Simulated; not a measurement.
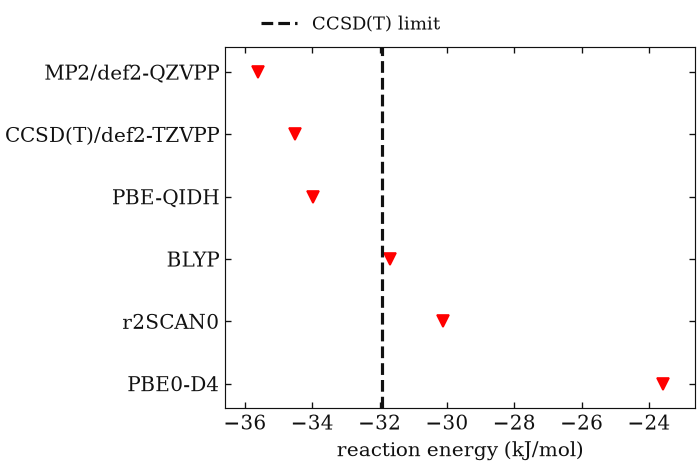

Electronic reaction energy of B₂SiH₆O (B[SiH](B)O) + H₂ ([H][H]) → BSiH₅O (B[SiH2]O) + BH₃ (B) (SMILES in brackets) at several levels (functionals in def2-TZVPP unless a basis is named), isolated molecules at PBE0-D4 triple-zeta geometries, minima by their frequencies, no zero-point or thermal terms. The line is frozen-core CCSD(T) at the basis limit (MP2 extrapolated from triple and quadruple zeta, plus CCSD(T) less MP2 in a smaller set). PBE-QIDH holds a correlation term that converges slowly with the basis, so part of the distance to the limit is basis error. No dispersion term is added to PBE-QIDH, BLYP and r2SCAN0. The distance of MP2/def2-QZVPP and CCSD(T)/def2-TZVPP to the limit includes basis error.

Question: Which level comes closest to the line (CCSD(T) limit), and which misses most?

Answer: Closest BLYP (−31.7 kJ/mol), against −31.9 kJ/mol; farthest PBE0-D4 (−23.6 kJ/mol).

Question: Give the values.

Answer:
```tsv
level	kJ/mol	less CCSD(T) limit
MP2/def2-QZVPP	−35.6	−3.7
CCSD(T)/def2-TZVPP	−34.5	−2.6
PBE-QIDH	−34.0	−2.0
BLYP	−31.7	0.2
r2SCAN0	−30.1	1.8
PBE0-D4	−23.6	8.3
CCSD(T) limit	−31.9	0.0
```
